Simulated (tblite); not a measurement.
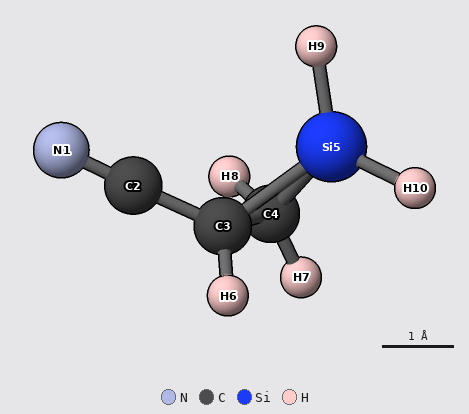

Figure 1. The input geometry (ball-and-stick view, seen at a tilt; atoms are numbered from 1 in the order of the input).

## C3H5NSi: molecular dynamics (part 1 of 2)

- system: C3H5NSi
- method: GFN2-xTB, R-SCC (tblite 0.8.0)

The geometry was optimised with GFN2-xTB.

**Input (run.py)**
```python
# GFN2-xTB molecular dynamics with ASE
import json
import numpy as np
from ase.io import read
from tblite.ase import TBLite
from ase.units import kcal, mol as mol_
from ase.units import Debye
from ase import units
from ase.md.velocitydistribution import MaxwellBoltzmannDistribution, Stationary, ZeroRotation
from ase.md.langevin import Langevin

atoms = read("input.xyz")
start = atoms.get_positions()

atoms.calc = TBLite(method="GFN2-xTB", verbosity=0)
MaxwellBoltzmannDistribution(atoms, temperature_K=600, rng=np.random.default_rng(200))
Stationary(atoms)
ZeroRotation(atoms)
dyn = Langevin(atoms, timestep=0.25 * units.fs, temperature_K=600, friction=0.002 / units.fs, fixcm=False, rng=np.random.default_rng(200), trajectory="md.traj", logfile="-", loginterval=20)
dyn.run(600)
print(f"Energy: {atoms.get_potential_energy() / (kcal / mol_):.6f} kcal/mol")
print(f"Dipole: {np.linalg.norm(atoms.get_dipole_moment()) / Debye:.4f} D")
print("Charges:", np.round(atoms.get_charges(), 4))
print("Final positions (angstrom):")
for a in atoms:
    print(f"{a.symbol:<2} {a.x:12.6f} {a.y:12.6f} {a.z:12.6f}")
json.dump(dict(energy=atoms.get_potential_energy(), forces=atoms.get_forces().tolist(), dipole=atoms.get_dipole_moment().tolist(), charges=atoms.get_charges().tolist(),
               symbols=atoms.get_chemical_symbols(), start=start.tolist(), final=atoms.positions.tolist()), open("results.json", "w"))
```

**File input.xyz**
```
10

N     -2.449158    -1.209542     0.761009
C     -1.356941    -0.859000     0.709941
C     -0.032460    -0.392961     0.628807
C      0.654284    -0.453271    -0.752787
Si     0.312683     1.303697    -0.186610
H      0.570596    -0.700288     1.475916
H      1.655537    -0.862267    -0.745072
H      0.053564    -0.891197    -1.539236
H     -0.815286     2.012097    -0.754162
H      1.407179     2.052730     0.402194
```

Run on 1 thread of Intel Xeon @ 3.00GHz (Skylake/Cascade Lake), 64 GiB of memory available, shared host.

Launch command:
```bash
python run.py
```

**Output**
```
Time[ps]      Etot[eV]     Epot[eV]     Ekin[eV]    T[K]
0.0000        -367.4282    -368.1955       0.7673   593.6
0.0050        -367.4672    -367.8777       0.4106   317.6
0.0100        -367.4434    -367.6398       0.1965   152.0
0.0150        -367.4052    -367.7433       0.3382   261.6
0.0200        -367.3926    -367.7376       0.3450   266.9
0.0250        -367.4170    -367.7800       0.3630   280.9
0.0300        -367.4196    -367.9043       0.4847   375.0
0.0350        -367.4257    -367.9264       0.5007   387.3
0.0400        -367.3787    -367.8651       0.4864   376.3
0.0450        -367.3793    -367.7563       0.3770   291.7
0.0500        -367.3722    -367.6827       0.3104   240.2
0.0550        -367.4063    -367.7458       0.3395   262.6
0.0600        -367.4043    -367.8391       0.4348   336.4
0.0650        -367.3815    -367.8355       0.4540   351.2
0.0700        -367.3905    -367.8291       0.4386   339.3
0.0750        -367.4153    -367.8386       0.4233   327.5
0.0800        -367.3930    -367.7727       0.3798   293.8
0.0850        -367.3439    -367.7188       0.3749   290.0
0.0900        -367.3856    -367.8497       0.4641   359.0
0.0950        -367.3850    -367.9534       0.5685   439.8
0.1000        -367.4008    -367.8907       0.4899   379.0
0.1050        -367.4245    -367.7415       0.3170   245.2
0.1100        -367.4077    -367.7898       0.3822   295.6
0.1150        -367.3822    -367.8823       0.5002   386.9
0.1200        -367.4029    -367.9018       0.4989   385.9
0.1250        -367.4172    -367.9458       0.5286   409.0
0.1300        -367.4229    -367.9226       0.4996   386.5
0.1350        -367.4372    -367.8609       0.4238   327.8
0.1400        -367.4205    -367.7041       0.2836   219.4
0.1450        -367.4417    -367.7151       0.2735   211.6
0.1500        -367.4309    -367.8071       0.3761   291.0
Energy: -8481.832147 kcal/mol
Dipole: 5.2355 D
Charges: [-0.2767  0.1    -0.1028 -0.1393  0.4356  0.0363  0.0306  0.0424 -0.066
 -0.0601]
Final positions (angstrom):
N     -2.674919    -0.780402     0.310507
C     -1.540033    -0.732572     0.445370
C     -0.134475    -0.527824     0.433888
C      0.793886    -0.669671    -0.816165
Si     0.704584     1.086060    -0.146821
H      0.353306    -1.148643     1.283984
H      1.732885    -1.167786    -0.638622
H      0.482854    -0.831602    -1.829292
H      0.011532     2.007068    -1.041527
H      1.435478     1.772318     0.906863
```

**Trajectory as extended XYZ (Å, eV, eV/Å), 21 of the 31 frames kept, from step=0 to step=600**
```
10
Properties=species:S:1:pos:R:3:forces:R:3 step=0 time_fs=0.0 energy=-368.19553 temperature=593.6
N    -2.4492   -1.2095    0.7610    0.0022  -0.0013  -0.0012
C    -1.3569   -0.8590    0.7099   -0.0014   0.0016   0.0008
C    -0.0325   -0.3930    0.6288    0.0003   0.0013   0.0005
C     0.6543   -0.4533   -0.7528    0.0013   0.0012   0.0003
Si    0.3127    1.3037   -0.1866    0.0001  -0.0013   0.0004
H     0.5706   -0.7003    1.4759   -0.0010  -0.0001   0.0011
H     1.6555   -0.8623   -0.7451    0.0002  -0.0020  -0.0015
H     0.0536   -0.8912   -1.5392   -0.0013   0.0010   0.0001
H    -0.8153    2.0121   -0.7542   -0.0005  -0.0006  -0.0005
H     1.4072    2.0527    0.4022    0.0001   0.0003   0.0001
10
Properties=species:S:1:pos:R:3:forces:R:3 step=40 time_fs=10.0 energy=-367.63985 temperature=152.0
N    -2.4302   -1.2250    0.7430   -1.7680  -0.4003   0.2624
C    -1.3814   -0.7847    0.7515    0.7177  -0.1995  -0.8904
C    -0.0520   -0.4343    0.6203    0.9092   1.1873  -0.0907
C     0.6575   -0.4333   -0.8047    0.3644  -0.8132   1.8473
Si    0.3341    1.2822   -0.2041   -2.0429   0.4086   0.3818
H     0.4049   -0.6742    1.5747    0.7929  -0.2205  -0.4091
H     1.7061   -0.6506   -0.6189    0.1325  -0.2766  -0.2759
H     0.2401   -1.1266   -1.5054   -0.3206   0.2966  -0.4524
H    -0.9949    1.9472   -0.2713    0.5195  -0.1592  -0.4472
H     1.2564    2.1527    0.4466    0.6952   0.1768   0.0741
10
Properties=species:S:1:pos:R:3:forces:R:3 step=60 time_fs=15.0 energy=-367.74331 temperature=261.6
N    -2.4500   -1.2350    0.7378    0.7399   0.7976   0.2038
C    -1.3935   -0.7607    0.7445   -0.3944  -1.3427  -0.4958
C    -0.0372   -0.4242    0.6145    0.8067   0.4370  -0.0916
C     0.6746   -0.4476   -0.7926    0.1664  -0.4009   0.9732
Si    0.3308    1.2755   -0.2078   -0.5599   0.8649   0.7530
H     0.5996   -0.7203    1.4456   -0.2896  -0.1718  -0.0867
H     1.7395   -0.6155   -0.6222   -0.1309  -0.4019  -0.2399
H     0.2728   -1.0944   -1.5578   -0.1585   0.3579  -0.1087
H    -0.9784    1.8821   -0.1799   -0.2093   0.2822  -0.5570
H     1.2955    2.1856    0.4374    0.0295  -0.4223  -0.3503
10
Properties=species:S:1:pos:R:3:forces:R:3 step=80 time_fs=20.0 energy=-367.73762 temperature=266.9
N    -2.4630   -1.2338    0.7286    1.4743   1.1516   0.1410
C    -1.4039   -0.7546    0.7285    0.2780  -1.4789  -0.3115
C    -0.0078   -0.4036    0.6080   -0.1356  -0.6791   0.3394
C     0.6987   -0.4703   -0.7614   -0.1946   0.4742  -0.5350
Si    0.3203    1.2750   -0.2080    0.0657   0.8539   0.5686
H     0.7276   -0.8176    1.3033   -0.9756   0.1100   0.5157
H     1.7617   -0.6653   -0.6549   -0.1895  -0.3688  -0.1394
H     0.2466   -0.9606   -1.6137   -0.0350   0.0014   0.1439
H    -0.9991    1.8604   -0.2242   -0.1154   0.2616  -0.4775
H     1.3665    2.1481    0.3537   -0.1722  -0.3260  -0.2451
10
Properties=species:S:1:pos:R:3:forces:R:3 step=120 time_fs=30.0 energy=-367.90429 temperature=375.0
N    -2.4499   -1.1769    0.7131    0.9245   0.5635   0.0481
C    -1.3612   -0.7893    0.6808   -0.5504  -0.6729  -0.4062
C     0.0098   -0.4099    0.6055   -0.2640  -1.2665   1.0703
C     0.7289   -0.4820   -0.7442   -0.7538   0.5884  -0.7398
Si    0.2925    1.2821   -0.2027    1.5019   0.1070   0.5471
H     0.5110   -0.9741    1.4321   -0.0634   0.9831  -0.5129
H     1.7041   -0.9436   -0.7844   -0.0323   0.2012   0.1867
H     0.1178   -0.7713   -1.5910   -0.0206  -0.5264   0.0588
H    -0.9690    1.8854   -0.5446   -0.0401   0.1766  -0.1959
H     1.5256    2.0175    0.1949   -0.7019  -0.1541  -0.0562
10
Properties=species:S:1:pos:R:3:forces:R:3 step=160 time_fs=40.0 energy=-367.86515 temperature=376.3
N    -2.4291   -1.0894    0.7041   -2.0040  -0.5839  -0.0781
C    -1.3224   -0.8581    0.6012    0.3512   0.1077   0.4495
C    -0.0081   -0.4743    0.6181    1.4666   1.4478   0.4008
C     0.6911   -0.4625   -0.7694   -0.2765  -0.7086   0.7196
Si    0.2831    1.2900   -0.1905   -0.3557  -1.0536  -0.6898
H     0.4665   -0.6478    1.6146    0.0014  -0.1056  -1.1433
H     1.6343   -1.0017   -0.8011    0.0548   0.4470  -0.0216
H    -0.0110   -0.9235   -1.4532    0.1268   0.0817  -0.3690
H    -0.7741    1.9475   -0.9594    0.1494  -0.1005   0.3168
H     1.4798    1.9622    0.1663    0.4861   0.4681   0.4152
10
Properties=species:S:1:pos:R:3:forces:R:3 step=180 time_fs=45.0 energy=-367.75634 temperature=291.7
N    -2.4444   -1.0548    0.6980    0.3803  -0.3189  -0.4454
C    -1.3079   -0.8979    0.5728   -1.0436   0.2441   1.4668
C     0.0133   -0.4719    0.6221   -0.1322   1.3184  -0.9939
C     0.6502   -0.4674   -0.7702    0.6015  -0.6938   0.2659
Si    0.2814    1.2832   -0.1831    1.1403   0.0590  -0.3916
H     0.6001   -0.4959    1.5055    0.1834  -0.7515   0.5679
H     1.6464   -0.9121   -0.7942   -0.1487   0.2108  -0.1500
H    -0.0302   -0.9952   -1.4331    0.2680   0.3004  -0.3409
H    -0.5995    1.9627   -1.0936   -0.3478   0.1522   0.1406
H     1.5203    2.0285    0.2726   -0.9012  -0.5206  -0.1194
10
Properties=species:S:1:pos:R:3:forces:R:3 step=200 time_fs=50.0 energy=-367.68267 temperature=240.2
N    -2.4487   -1.0225    0.6845   -0.0286  -0.5282  -0.3987
C    -1.3088   -0.9300    0.5703    0.4091   0.9484   1.6469
C     0.0286   -0.4478    0.6083   -0.6223   0.1286   0.4875
C     0.6151   -0.4902   -0.7646    1.2204   0.0718  -0.9401
Si    0.2888    1.2751   -0.1815   -0.1573   0.1761  -1.1334
H     0.7291   -0.5087    1.4571   -0.8747  -0.7253  -0.2415
H     1.6480   -0.8030   -0.8401    0.0554  -0.2796  -0.0117
H    -0.0057   -0.9972   -1.4965    0.0944   0.2446  -0.0267
H    -0.4788    2.0166   -1.1730   -0.2810  -0.0695   0.3922
H     1.4071    2.0098    0.3536    0.1848   0.0331   0.2254
10
Properties=species:S:1:pos:R:3:forces:R:3 step=240 time_fs=60.0 energy=-367.83910 temperature=336.4
N    -2.4556   -0.9858    0.6427    0.0008  -0.6457   0.0277
C    -1.3062   -0.9362    0.6454   -0.6767   1.1836   0.0449
C     0.0063   -0.4262    0.5994    0.0500  -1.5929   0.1670
C     0.6224   -0.5239   -0.8170    0.8367   0.9937   0.0464
Si    0.3134    1.2582   -0.2027    0.9426   0.3619   0.0867
H     0.5874   -0.8695    1.4263    0.0165   0.5336  -0.3693
H     1.6605   -0.8310   -0.8891   -0.0864  -0.2402   0.2170
H     0.0524   -0.9618   -1.6217   -0.2670   0.0201   0.1558
H    -0.4758    2.1143   -1.0675   -0.2782  -0.0712   0.2056
H     1.3251    2.0321    0.6249   -0.5382  -0.5429  -0.5818
10
Properties=species:S:1:pos:R:3:forces:R:3 step=280 time_fs=70.0 energy=-367.82910 temperature=339.3
N    -2.4790   -0.9852    0.5978   -0.4328  -0.3298   0.4114
C    -1.3427   -0.8633    0.7237   -1.1451   0.1673  -1.0941
C    -0.0300   -0.4933    0.5891    1.5106   0.5688  -1.0461
C     0.6933   -0.4978   -0.8704   -1.0608  -0.3391   1.7270
Si    0.3579    1.2359   -0.2282    0.0080  -0.6175   0.6546
H     0.5591   -0.9583    1.3546    0.5610   0.2344   0.3598
H     1.6060   -1.0628   -0.7809    0.2927   0.2831  -0.2752
H     0.0193   -0.9292   -1.5864   -0.0271   0.0735  -0.4761
H    -0.6675    2.1031   -0.7679   -0.0987  -0.1472  -0.1614
H     1.2253    1.9338    0.6968    0.3923   0.1065  -0.0998
10
Properties=species:S:1:pos:R:3:forces:R:3 step=300 time_fs=75.0 energy=-367.83859 temperature=327.5
N    -2.5091   -0.9967    0.5799    0.7449   0.1145   0.5707
C    -1.3749   -0.8175    0.7303   -0.2993  -0.3341  -1.2062
C    -0.0130   -0.5214    0.5620    1.0752   0.4223   0.3672
C     0.7073   -0.4927   -0.8536   -1.0626  -1.4266   0.4801
Si    0.3813    1.2151   -0.2377    0.2460   0.6684   1.4764
H     0.7026   -0.8698    1.3497   -0.9740   0.3129  -0.5231
H     1.6080   -1.0957   -0.8025    0.1369   0.4965  -0.2160
H     0.0445   -0.8747   -1.6326    0.2077   0.1807  -0.0326
H    -0.7737    2.0112   -0.6170    0.1149  -0.1295  -0.2313
H     1.2970    1.9348    0.7050   -0.1897  -0.3051  -0.6853
```

Run time: the tblite run behind this (10 atoms in its input) took 3.3 s of wall time on one thread of Intel Xeon Platinum 8275CL (Skylake/Cascade Lake). The machine was shared with other jobs.
